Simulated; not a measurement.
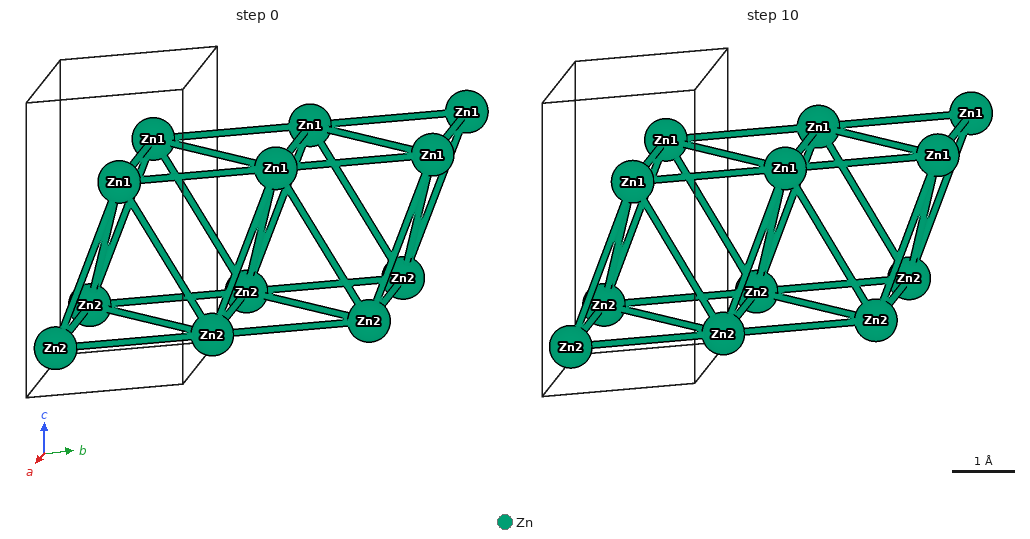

The structure of solid Zn (built on the hcp type) before (left) and after (right) a relaxation, at one scale.

A ball-and-stick model of the cell of the calculation, repeated 2 × 3 × 1 with one cell outlined, seen slightly off an axis.

All numbers below come from DFT PBEsol, scalar-relativistic, plane waves, PAW. Settings: plane-wave cutoff 420 eV; k-point mesh 18 × 18 × 8; occupations gaussian; smearing width 0.05 eV; no spin polarisation; cell and atoms relaxed; force threshold 0.01 eV/Å; at most 60 steps.

Q: What changed between the two?

A: After 7 accepted moves (10 points after the start) the energy has fallen by 16.1 meV per atom. All forces vanish by symmetry, so only the cell relaxes. The pressure goes from −5.04 to 0.02 GPa. The line search rejected the trial step at point 8 of the run. At 2 points the geometry stayed and the basis and grid were re-selected for the new cell (energy shift of 0.5 meV per atom at most each time). The atoms keep their places relative to the cell (all moves are under 0.005 Å). The drawn cell changes as follows: a = b 2.660 → 2.590 Å (−2.6 %), c 4.937 → 4.913 Å (−0.5 %); the volume changes by −5.7 %. Near-neighbour distances that change, for instance: Zn1–Zn1 2.660 → 2.590 Å, Zn1–Zn2 2.907 → 2.876 Å. The space group stays P6_3/mmc (No. 194). The run took about 40 core-seconds on a shared host.
